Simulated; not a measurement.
# Al3Ag4: from a guess to a relaxed structure, part 3 of 3

Aim: relax a trial structure of Al3Ag4 and see where it ends.

DFT PBE, scalar-relativistic, plane waves, PAW.

### 4 Full relaxation

The end of the coarse run is made exact in the group found at a tolerance of 0.06 Å and reduced to its primitive cell.

input.yaml reads:

```yaml
crystal:
  lattice:
    - [5.3038069552, 0.0, 0.0]
    - [-2.6519034776, 4.5932315599, 0.0]
    - [0.0, 0.0, 5.2593122711]
  atoms:
    - { symbol: Al, position: [0.0, 0.5, 0.0] }
    - { symbol: Al, position: [0.5, 0.5, 0.0] }
    - { symbol: Al, position: [0.5, 0.0, 0.0] }
    - { symbol: Ag, position: [0.6666666667, 0.3333333333, 0.5] }
    - { symbol: Ag, position: [0.3333333333, 0.6666666667, 0.5] }
    - { symbol: Ag, position: [0.0, 0.0, 0.5] }
    - { symbol: Ag, position: [0.0, 0.0, 0.0] }
basis:
  ecutwfc: 420
kpoints:
  mp_grid: { grid: [12, 12, 8] }
hamiltonian:
  xc: pbe
scf:
  occupations: { method: gaussian, width: 0.1 }
output:
  forces: true
  stress: true
  eigenvalues: true
  write_density: true
  write_potential: true
  elf: true
  volumetric_format: npy
relax:
  adjacent_minimum: "off"
  f_tol: 0.01
  max_steps: 80
  cell: { stress_tol: 0.05 }
```

Run with:

```console
$ dft run input.yaml --threads 1 --pin off --max-ram 2560MiB --backend cpu --events-out ev --progress --plain --runs-dir out
```

The log of the run:

```text
Warning: RAYON_NUM_THREADS=1 ignored (pool sized by the plan → 1); use --threads N
Engine: dft, x86_64-unknown-linux-gnu
Pseudopotentials: kind: paw
Pseudopotential: Al, paw, valence charge 3, recommended cutoff 420 eV (normal), Al.paw
Pseudopotential: Ag, paw, valence charge 19, recommended cutoff 420 eV (normal), Ag.paw
Functional definition: PBE
  parameter kappa = 0.804
  parameter beta = 0.06672455060314922
  exchange = pbe_x(kappa = kappa, mu = beta*pi^2/3)
  correlation = pbe_c(beta = beta)
Crystal: 7 atoms, lattice volume = 128.125 Å³
Basis set: ecut = 420 eV, 2543 PW (Γ), exchange–correlation on 72×72×72 points (8 copies of the dense FFT grid, shifted against one another)
Bands: 51, of which v1, the nominal top of the filled ones, is band 43 counted from 1 (42 counted from 0)
Symmetry: 24 space group operations
Space group: P6/mmm (ITA 191), of the structure as read, at distance tolerance 5.0e-5 Å
k-points: 95 of 1152
Non-local potential: Al, projectors of the file, l = 0: 2, l = 1: 2, l = 2: 1
Non-local potential: Ag, projectors of the file, l = 0: 3, l = 1: 2, l = 2: 2, l = 3: 1
PAW form: soft (Blöchl's): semilocal exchange-correlation on the pseudo side does not see the compensation charge
PAW one-centre angular grid: Al, 110 points (default); XC on 64 Gauss nodes
PAW one-centre angular grid: Ag, 590 points (default); XC on 64 Gauss nodes
Initial density: superposition of atomic densities (neutral atoms: chi_scale 0, normalization atom), corrected by the library's trained network
Initial wavefunctions: pseudopotential atomic-orbital guess
Functional: x = pbe(κ = 0.804, μ = 0.2195149727645171), c = pbe(β = 0.06672455060314922)
SCF iter   1: F=—  HF=-31973.673858 eV  |F-HF|=—  |Δ(HF+E_count)|=         —  Δρ=3.60e-3  dr2=6.41e-2  ethr=1.77e-3  ⟨swp⟩=6.8  Hψ=17107  notcnv=0  defer=9
preconditioner: auto → Kerker (q_TF=auto, 2.548 Å⁻¹)  [metal: Δε(μ)=0.007 eV  Ē_g=7.782 eV  σ=0.100 eV  W_gap=0.04  n_scr=28 (ndim 8)  ℏωp=23.9 eV  f_vac=0.000  D(μ)=1.77/eV (n_scr^D=8)]
SCF iter   2: F=—  HF=-31973.668083 eV  |F-HF|=—  |Δ(HF+E_count)|=   5.78e-3  Δρ=2.46e-3  dr2=3.10e-2  ethr=7.54e-5  ⟨swp⟩=1.0  Hψ=5605  notcnv=0  defer=11
SCF iter   3: F=—  HF=-31973.660074 eV  |F-HF|=—  |Δ(HF+E_count)|=   8.01e-3  Δρ=8.74e-4  dr2=3.04e-3  ethr=3.64e-5  ⟨swp⟩=2.1  Hψ=5879  notcnv=0  defer=11
SCF iter   4: F=—  HF=-31973.659379 eV  |F-HF|=—  |Δ(HF+E_count)|=   6.95e-4  Δρ=2.75e-4  dr2=1.09e-4  ethr=3.58e-6  ⟨swp⟩=2.0  Hψ=6622  notcnv=0  defer=11
SCF iter   5: F=—  HF=-31973.659356 eV  |F-HF|=—  |Δ(HF+E_count)|=   2.36e-5  Δρ=8.22e-5  dr2=7.48e-6  ethr=1.28e-7  ⟨swp⟩=2.1  Hψ=7152  notcnv=0  defer=11
SCF iter   6: F=—  HF=-31973.659221 eV  |F-HF|=—  |Δ(HF+E_count)|=   1.35e-4  Δρ=2.90e-5  dr2=1.04e-6  ethr=8.81e-9  ⟨swp⟩=2.0  Hψ=8250  notcnv=0  defer=11
SCF iter   7: F=—  HF=-31973.659220 eV  |F-HF|=—  |Δ(HF+E_count)|=   1.78e-7  Δρ=1.04e-5  dr2=1.29e-7  ethr=1.22e-9  ⟨swp⟩=2.0  Hψ=8272  notcnv=0  defer=11
SCF iter   8: F=-31973.659220 eV  HF=-31973.659220 eV  |F-HF|=9.82e-11  |Δ(HF+E_count)|=   2.25e-8  Δρ=1.87e-6  dr2=4.29e-9  ethr=1.18e-10  ⟨swp⟩=12.2  Hψ=29266  notcnv=0
SCF 1 converged in 8 iterations: F = -31973.659220 eV  dr2 = 4.29e-9
relax step   1: F+E_penalty+E_count = -31973.65922043 eV  Δ(F+E_penalty+E_count) = +0.000e0 eV  max|allowed force component| = 3.635e-17 eV/Å  Δτ_max = 0.0000 Å  P = +0.460 GPa  Ω = 128.125 Å³  (8 SCF iters, dr2 threshold 1.00e-7 eV, accepted)
Crystal: 7 atoms, lattice volume = 128.827 Å³
Initial density: handed on by an earlier stage of this run
Initial wavefunctions: those handed on with the density
iter 1 solved again at ethr=2.00e-6 eV; its pass at ethr=3.10e-3 eV (dr2=1.70e-3 eV) is discarded
SCF iter   1: F=—  HF=-31973.662743 eV  |F-HF|=—  |Δ(HF+E_count)|=         —  Δρ=8.78e-4  dr2=1.72e-3  ethr=2.00e-6  ⟨swp⟩=2.0  Hψ=21906  notcnv=0
preconditioner: auto → Kerker (q_TF=auto, 2.546 Å⁻¹)  [metal: Δε(μ)=0.022 eV  Ē_g=7.733 eV  σ=0.100 eV  W_gap=0.12  n_scr=28 (ndim 8)  ℏωp=23.8 eV  f_vac=0.000  D(μ)=1.75/eV (n_scr^D=8)]
SCF iter   2: F=—  HF=-31973.662392 eV  |F-HF|=—  |Δ(HF+E_count)|=   3.51e-4  Δρ=3.89e-4  dr2=3.68e-4  ethr=2.00e-6  ⟨swp⟩=2.0  Hψ=5929  notcnv=0
SCF iter   3: F=—  HF=-31973.662196 eV  |F-HF|=—  |Δ(HF+E_count)|=   1.97e-4  Δρ=1.73e-4  dr2=8.57e-5  ethr=4.33e-7  ⟨swp⟩=1.8  Hψ=5058  notcnv=0
SCF iter   4: F=—  HF=-31973.662176 eV  |F-HF|=—  |Δ(HF+E_count)|=   2.01e-5  Δρ=3.89e-5  dr2=4.08e-6  ethr=1.01e-7  ⟨swp⟩=2.1  Hψ=7169  notcnv=0
SCF iter   5: F=-31973.662174 eV  HF=-31973.662174 eV  |F-HF|=2.33e-7  |Δ(HF+E_count)|=   1.20e-6  Δρ=1.77e-5  dr2=3.40e-7  ethr=8.24e-10  ⟨swp⟩=10.0  Hψ=33532  notcnv=0
SCF 2 converged in 5 iterations: F = -31973.662174 eV  dr2 = 3.40e-7
relax step   2: F+E_penalty+E_count = -31973.66217422 eV  Δ(F+E_penalty+E_count) = -2.954e-3 eV  max|allowed force component| = 2.776e-17 eV/Å  Δτ_max = 0.0000 Å  P = -0.026 GPa  Ω = 128.827 Å³  energy of the carried Pulay correction = -2.543e-4 eV  (5 SCF iters, dr2 threshold 7.00e-7 eV, accepted)
Crystal: 7 atoms, lattice volume = 128.657 Å³
iter 1 solved again at ethr=2.24e-7 eV; its pass at ethr=3.10e-3 eV (dr2=1.90e-4 eV) is discarded
SCF iter   1: F=—  HF=-31973.662732 eV  |F-HF|=—  |Δ(HF+E_count)|=         —  Δρ=3.41e-4  dr2=1.84e-4  ethr=2.24e-7  ⟨swp⟩=2.0  Hψ=20708  notcnv=0
preconditioner: auto → Kerker (q_TF=auto, 2.546 Å⁻¹)  [metal: Δε(μ)=0.013 eV  Ē_g=7.723 eV  σ=0.100 eV  W_gap=0.07  n_scr=28 (ndim 8)  ℏωp=23.8 eV  f_vac=0.000  D(μ)=1.83/eV (n_scr^D=8)]
SCF iter   2: F=—  HF=-31973.662714 eV  |F-HF|=—  |Δ(HF+E_count)|=   1.83e-5  Δρ=1.66e-4  dr2=3.78e-5  ethr=2.16e-7  ⟨swp⟩=2.1  Hψ=5972  notcnv=0
SCF iter   3: F=—  HF=-31973.662587 eV  |F-HF|=—  |Δ(HF+E_count)|=   1.28e-4  Δρ=7.84e-5  dr2=1.07e-5  ethr=4.45e-8  ⟨swp⟩=1.0  Hψ=4845  notcnv=0
SCF iter   4: F=—  HF=-31973.662585 eV  |F-HF|=—  |Δ(HF+E_count)|=   2.00e-6  Δρ=2.39e-5  dr2=8.14e-7  ethr=1.26e-8  ⟨swp⟩=2.0  Hψ=6597  notcnv=0
SCF iter   5: F=-31973.662584 eV  HF=-31973.662584 eV  |F-HF|=7.70e-8  |Δ(HF+E_count)|=   1.74e-7  Δρ=9.37e-6  dr2=1.01e-7  ethr=1.91e-10  ⟨swp⟩=8.7  Hψ=29805  notcnv=0
SCF 3 converged in 5 iterations: F = -31973.662584 eV  dr2 = 1.01e-7
relax step   3: F+E_penalty+E_count = -31973.66258432 eV  Δ(F+E_penalty+E_count) = -4.101e-4 eV  max|allowed force component| = 5.981e-17 eV/Å  Δτ_max = 0.0000 Å  P = +0.033 GPa  Ω = 128.657 Å³  energy of the carried Pulay correction = -1.893e-4 eV  (5 SCF iters, dr2 threshold 1.62e-7 eV, accepted)
Initial wavefunctions: pseudopotential atomic-orbital guess (no wavefunctions were taken with the density)
iter 1 solved again at ethr=1.10e-7 eV; its pass at ethr=3.10e-3 eV (dr2=9.36e-5 eV) is discarded
SCF iter   1: F=—  HF=-31973.662869 eV  |F-HF|=—  |Δ(HF+E_count)|=         —  Δρ=1.94e-5  dr2=1.44e-7  ethr=1.10e-7  ⟨swp⟩=3.0  Hψ=29156  notcnv=0
preconditioner: auto → Kerker (q_TF=auto, 2.546 Å⁻¹)  [metal: Δε(μ)=0.012 eV  Ē_g=7.725 eV  σ=0.100 eV  W_gap=0.07  n_scr=28 (ndim 8)  ℏωp=23.8 eV  f_vac=0.000  D(μ)=1.82/eV (n_scr^D=8)]
SCF iter   2: F=—  HF=-31973.662769 eV  |F-HF|=—  |Δ(HF+E_count)|=   1.01e-4  Δρ=9.30e-6  dr2=2.84e-8  ethr=1.70e-10  ⟨swp⟩=2.3  Hψ=8411  notcnv=0
SCF iter   3: F=—  HF=-31973.662769 eV  |F-HF|=—  |Δ(HF+E_count)|=   5.24e-8  Δρ=2.91e-6  dr2=6.10e-9  ethr=3.34e-11  ⟨swp⟩=2.2  Hψ=7369  notcnv=0
SCF iter   4: F=—  HF=-31973.662769 eV  |F-HF|=—  |Δ(HF+E_count)|=   4.14e-9  Δρ=5.75e-7  dr2=8.06e-10  ethr=7.18e-12  ⟨swp⟩=2.0  Hψ=7137  notcnv=0
SCF iter   5: F=—  HF=-31973.662769 eV  |F-HF|=—  |Δ(HF+E_count)|=  8.00e-11  Δρ=3.02e-7  dr2=1.10e-10  ethr=1.00e-12  ⟨swp⟩=2.5  Hψ=7397  notcnv=0
SCF iter   6: F=-31973.662769 eV  HF=-31973.662769 eV  |F-HF|=7.28e-12  |Δ(HF+E_count)|=  2.18e-11  Δρ=6.94e-8  dr2=8.97e-12  ethr=1.00e-12  ⟨swp⟩=5.4  Hψ=20316  notcnv=0
SCF 4 converged in 6 iterations: F = -31973.662769 eV  dr2 = 8.97e-12
relax step   4: F+E_penalty+E_count = -31973.66276866 eV  Δ(F+E_penalty+E_count) = -1.843e-4 eV  max|allowed force component| = 5.716e-17 eV/Å  Δτ_max = 0.0000 Å  P = +0.034 GPa  Ω = 128.657 Å³  stress off target by 3.95e-2 GPa  SCF on the basis re-selected at this cell (its energy is not comparable with the rows above)  (6 SCF iters)
basis re-selected at this cell: Δ(F+E_penalty+E_count) = -1.843e-4 eV, ΔP = +0.001 GPa vs the last step (what re-selecting the basis moved, of the pressure what is left beyond the Pulay correction that the steps carried, after the strain that the cell walked since its last selection, with what the two solves' SCF thresholds leave and, on support functions, any second-order correction that the steps lacked; it is no measure of the basis error at this ecutwfc). This SCF's stress stands 3.95e-2 GPa from its target on what of the cell is left free (relax.cell.stress_tol is 5.00e-2 GPa) and its largest allowed force component is 5.72e-17 eV/Å (relax.f_tol is 1.00e-2 eV/Å): within both
SCF converged after 6 iterations
Free energy (F): -31973.662769 eV
Harris-Foulkes:  -31973.662769 eV  (|F-HF|=7.28e-12)
Internal energy: -31973.653665 eV  (E = F + TS)
E sigma→0 (E₀):  -31973.658217 eV
Entropy (-TS):   -0.009104 eV (-1.301 meV/atom)
Fermi energy:    12.279217 eV
--- Per-component energies (eV) ---
  E_band       = -1289.704366
  E_kinetic    = 2173.912605
  E_local      = -12747.409434  (includes V_loc(G=0)·N_el)
  E_nonlocal   = 348.964816
  E_hartree    = 5806.919562
  E_xc         = -857.131164
  E_vxc        = -1024.399346  (∫ρ·V_xc dr)
  E_paw        = -17008.457485  (= ΣΔE_a)
  E_vpaw       = -1654.613517  (= ΣTr[D̂ρ^β])
  E_aug_tail   = 0.001232  (compensation charges beyond the density's cutoff)
  E_ewald      = -9690.453796
  E_smearing   = -0.009104  (= −TS)
  E_closure    = 0.000000  (closes the sum)
  Σ components = -31973.662769   (vs F -31973.662769, Δ=0.00e0)
--- Forces (eV/Å), atoms counted from 1 ---
  atom   1  Al     0.00000000     0.00000000     0.00000000
  atom   2  Al    -0.00000000    -0.00000000     0.00000000
  atom   3  Al     0.00000000     0.00000000     0.00000000
  atom   4  Ag    -0.00000000    -0.00000000     0.00000000
  atom   5  Ag     0.00000000     0.00000000    -0.00000000
  atom   6  Ag     0.00000000    -0.00000000     0.00000000
  atom   7  Ag    -0.00000000    -0.00000000     0.00000000
  max |Σ_I F_I| component: 4.63e-18 eV/Å
--- Stress (GPa, compression-positive) ---
        0.031037      -0.000000      -0.000000
        0.000000       0.031037       0.000000
       -0.000000       0.000000       0.039466
  P = ⅓ Tr σ = 0.0338 GPa (0.338 kbar)
--- Band table (eV; the first three rows and the last of 95) ---
  k-point 0: bands = ["-81.1024", "-79.9796", "-79.9763", "-79.7419", "-44.6113", "-44.6113", "-44.4794", "-43.5023", "-43.4974", "-43.4366", "-43.4366", "-43.4112", "-43.4112", "-43.2927", "-43.1912", "-43.1912", "2.4981", "5.4445", "5.7436", "5.7436", "6.1231", "6.1231", "6.5838", "6.8611", "7.2442", "7.2442", "7.5334", "7.5334", "7.5431", "7.5431", "7.8240", "7.8240", "7.8843", "7.8843", "8.1653", "8.5009", "8.5009", "9.0928", "9.8727", "10.1811", "10.1811", "11.2127", "11.4063", "11.4063", "12.2108", "15.3478", "16.6226", "16.6226", "16.6645", "17.3695", "17.3964"]
  k-point 1: bands = ["-81.1024", "-79.9796", "-79.9763", "-79.7419", "-44.6113", "-44.6113", "-44.4775", "-43.5023", "-43.4973", "-43.4366", "-43.4366", "-43.4112", "-43.4112", "-43.2948", "-43.1912", "-43.1912", "2.5574", "5.5396", "5.7343", "5.7343", "6.1630", "6.1630", "6.5543", "6.9379", "7.2517", "7.2517", "7.5125", "7.5125", "7.5444", "7.5444", "7.8174", "7.8174", "7.8600", "7.8600", "7.9479", "8.4429", "8.4429", "8.7606", "9.7398", "10.2785", "10.2785", "11.5000", "11.5000", "11.7866", "12.2852", "14.9649", "15.9446", "15.9446", "16.0676", "16.9256", "16.9256"]
  k-point 2: bands = ["-81.1023", "-79.9796", "-79.9763", "-79.7419", "-44.6113", "-44.6113", "-44.4728", "-43.5023", "-43.4973", "-43.4366", "-43.4366", "-43.4112", "-43.4112", "-43.3001", "-43.1912", "-43.1912", "2.7156", "5.7121", "5.7121", "5.7985", "6.2734", "6.2734", "6.4333", "7.1581", "7.2706", "7.2706", "7.4346", "7.4346", "7.4580", "7.5473", "7.5473", "7.8005", "7.8005", "7.8050", "7.8050", "8.3246", "8.3319", "8.3319", "9.3821", "10.5011", "10.5011", "11.7655", "11.7655", "11.9912", "13.3607", "14.4511", "15.0088", "15.0088", "15.2592", "16.2168", "16.2168"]
  k-point 94: bands = ["-81.1023", "-79.9779", "-79.9779", "-79.7420", "-44.6113", "-44.6113", "-44.4662", "-43.4998", "-43.4998", "-43.4390", "-43.4241", "-43.4241", "-43.4071", "-43.3077", "-43.1919", "-43.1919", "4.7559", "4.7559", "5.3818", "6.2400", "6.2400", "6.3068", "6.3068", "6.5830", "6.8282", "6.8904", "6.8904", "7.4886", "7.4886", "7.5800", "7.8009", "7.8009", "7.9771", "8.0876", "8.0876", "8.1817", "8.4483", "8.5444", "8.5444", "9.1285", "9.2472", "9.2472", "12.6775", "12.6775", "14.3851", "16.2821", "17.1884", "17.1884", "17.5407", "18.0950", "18.0950"]
--- Relaxed structure (3 steps of the walk, 3 accepted, 1 SCFs on fresh bases) ---
  F+E_penalty+E_count = -31973.66276866 eV   max|allowed force component| = 5.716e-17 eV/Å   (the final SCF, on the basis selected at the relaxed cell)
  cell:  # Å, volume = 128.6572 Å³
    - [5.3289385344271425, 8.10481644043392e-34, -1.01310205505424e-33]
    - [-2.6644692672135712, 4.614996146019721, 2.872079984513218e-34]
    - [-8.873992652786196e-34, 1.6743382363747538e-35, 5.231447650783486]
  atoms:
    - { symbol: Al, position: [6.506059481150305e-69, 0.49999999999999994, 1.2049807271787665e-35] }
    - { symbol: Al, position: [0.49999999999999994, 0.49999999999999994, 1.3599457443823684e-35] }
    - { symbol: Al, position: [0.49999999999999994, -4.554867337903147e-36, 1.5125266843982217e-35] }
    - { symbol: Ag, position: [0.6666666666666666, 0.33333333333333326, 0.49999999999999994] }
    - { symbol: Ag, position: [0.33333333333333326, 0.6666666666666666, 0.49999999999999994] }
    - { symbol: Ag, position: [-9.334915357918581e-35, 2.296152301847073e-35, 0.49999999999999994] }
    - { symbol: Ag, position: [2.9414563759907363e-35, 6.863498728347242e-37, 2.2754313844774847e-35] }
```

Run time: 1.7 min. Hardware: 1 thread of Intel Xeon at 2.80GHz (Skylake/Cascade Lake), shared host; peak memory 0.73 GiB.

The steps of the relaxation:

| step | energy from step 1 (eV/cell) | largest force component (eV/Å) | pressure (GPa) | volume (Å³) |
| --- | --- | --- | --- | --- |
| 1 | 0.0000 | 0.0000 | 0.46 | 128.13 |
| 2 | -0.0030 | 0.0000 | -0.03 | 128.83 |
| 3 | -0.0034 | 0.0000 | 0.03 | 128.66 |
| 4 | -0.0035 | 0.0000 | 0.03 | 128.66 |

Step 1 is the start. Step 4 repeats the geometry before it on a plane-wave basis chosen anew for that cell, so its energy need not be comparable with the rows above.

|  | before | after | change |
| --- | --- | --- | --- |
| a (Å) | 5.304 | 5.329 | +0.5 % |
| b (Å) | 5.304 | 5.329 | +0.5 % |
| c (Å) | 5.259 | 5.231 | -0.5 % |
| volume (Å³/atom) | 18.30 | 18.38 | +0.4 % |
| shortest distance (Å) | 2.630 | 2.616 | -0.5 % |
| space group (0.01 Å) | P6/mmm | P6/mmm | same |

The run keeps the 24 symmetry operations of the start, so it could not have lowered the symmetry.

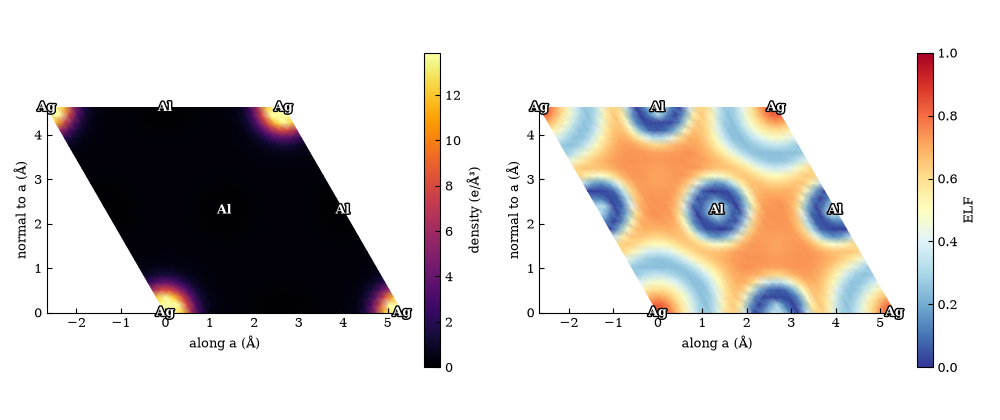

Density (left) and ELF (right) in a lattice plane of the grid's cell (edges 5.33 and 5.33 Å, at 0.000 of the third edge), which holds Al and Ag. Only atoms in the plane are labelled; the density scale stops at 13.86 e/Å³. Both are smooth fields of the valence electrons: close to the nuclei they are not physical.

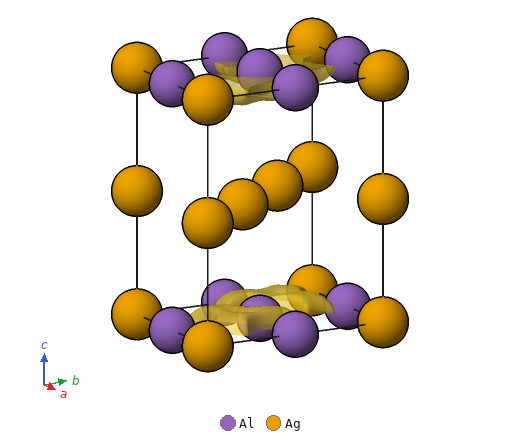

Surface of ELF = 0.68, drawn in one cell.

The highest ELF values outside the cores: 0.74 on the Al–Al line, 1.2 Å from Al.

### 5 Variant: hubbard.sites [{species: Ag, l: d, u_eff: 6.0}], hubbard.double_counting fll, dr2_threshold 1.0e-06

input.yaml reads:

```yaml
crystal:
  lattice:
    - [5.3289385344, 0.0, 0.0]
    - [-2.6644692672, 4.614996146, 0.0]
    - [0.0, 0.0, 5.2314476508]
  atoms:
    - { symbol: Al, position: [0.0, 0.5, 0.0] }
    - { symbol: Al, position: [0.5, 0.5, 0.0] }
    - { symbol: Al, position: [0.5, 0.0, 0.0] }
    - { symbol: Ag, position: [0.6666666667, 0.3333333333, 0.5] }
    - { symbol: Ag, position: [0.3333333333, 0.6666666667, 0.5] }
    - { symbol: Ag, position: [0.0, 0.0, 0.5] }
    - { symbol: Ag, position: [0.0, 0.0, 0.0] }
basis:
  ecutwfc: 420
kpoints:
  mp_grid: { grid: [12, 12, 8] }
hamiltonian:
  xc: pbe
  hubbard: { sites: [{ species: Ag, l: d, u_eff: 6.0 }], double_counting: fll }
scf:
  occupations: { method: gaussian, width: 0.1 }
  convergence: { dr2_threshold: 1.0e-06 }
output:
  forces: true
  eigenvalues: true
  stress: true
```

Run with:

```console
$ dft run input.yaml --threads 1 --pin off --max-ram 2560MiB --backend cpu --events-out ev --progress --plain --runs-dir out
```

The log of the run (excerpt; [...] marks lines left out):

```text
Warning: scf.convergence.dr2_threshold = 1e-6 eV is looser than this run's default, which is 1e-7 eV or tighter. The error in the forces grows as the threshold's square root, so leave the key out unless less accurate forces are enough
Warning: output.stress: scf.convergence.dr2_threshold = 1e-6 eV is looser than the 7e-10 eV advised for a printed stress (1e-10 eV for each atom of the cell: 7). What an SCF threshold leaves in a stress goes as its square root, and in the free energy as the threshold itself, and one [...]
Warning: RAYON_NUM_THREADS=1 ignored (pool sized by the plan → 1); use --threads N
[...]
Fermi energy:    12.121355 eV
[...]
--- Forces (eV/Å), atoms counted from 1 ---
  atom   1  Al     0.00000000     0.00000000     0.00000000
  atom   2  Al    -0.00000000     0.00000000    -0.00000000
  atom   3  Al     0.00000000     0.00000000    -0.00000000
  atom   4  Ag     0.00000000    -0.00000000     0.00000000
  atom   5  Ag    -0.00000000     0.00000000    -0.00000000
  atom   6  Ag     0.00000000     0.00000000     0.00000000
  atom   7  Ag    -0.00000000     0.00000000     0.00000000
[...]
--- Stress (GPa, compression-positive) ---
        2.250891       0.000000      -0.000000
        0.000000       2.250891      -0.000000
       -0.000000      -0.000000       3.447789
  P = ⅓ Tr σ = 2.6499 GPa (26.499 kbar)
--- Band table (eV; the first three rows and the last of 95) ---
[...]
Occupation matrices written to <dir>
```

It took 30 s on 1 thread of Intel Xeon at 2.80GHz (Skylake/Cascade Lake), shared host; peak memory 1.1 GiB.

| run | ending | energy change | pressure (GPa) | gap (eV) | force (eV/Å) | cycles | time |
| --- | --- | --- | --- | --- | --- | --- | --- |
| step 4 | converged | 0 | 0.0 | 0.00 | 0.00 | - | 1.7 min |
| variant | converged | +255.1 meV/atom (Hubbard term changed: no physical gain or loss) | 2.6 | 0.00 | 0.00 | 8 | 30 s |

Changing the Hubbard U, double counting of the Hubbard term and convergence setting moves the energy by +255.1 meV/atom, and the pressure goes from 0.0 to 2.6 GPa. The U term adds an energy of its own, so the shift says nothing about which run is better.

### 6 What came out

What follows sums up all 3 parts. Changes of volume or cell count from the first structure of part 1.

| quantity | value |
| --- | --- |
| symmetry at the end (tolerance 0.05 Å) | space group P6/mmm (No. 191) |
| conventional cell | a = 5.329 Å, b = 5.329 Å, c = 5.231 Å, α = 90.00°, β = 90.00°, γ = 120.00° |
| volume | 18.38 Å³/atom |
| energy over the elements | +0.15 eV/atom |
| gap on the mesh | none (metal) |

**Reading.** The symmetry goes from space group Cmmm (No. 65) to space group P6/mmm (No. 191), and the volume per atom shrinks by 9.6 % from the first guess. The formation energy is positive, so the separate elements lie lower. No finished test with a distortion of lower symmetry is shown, so the end may be a saddle point.
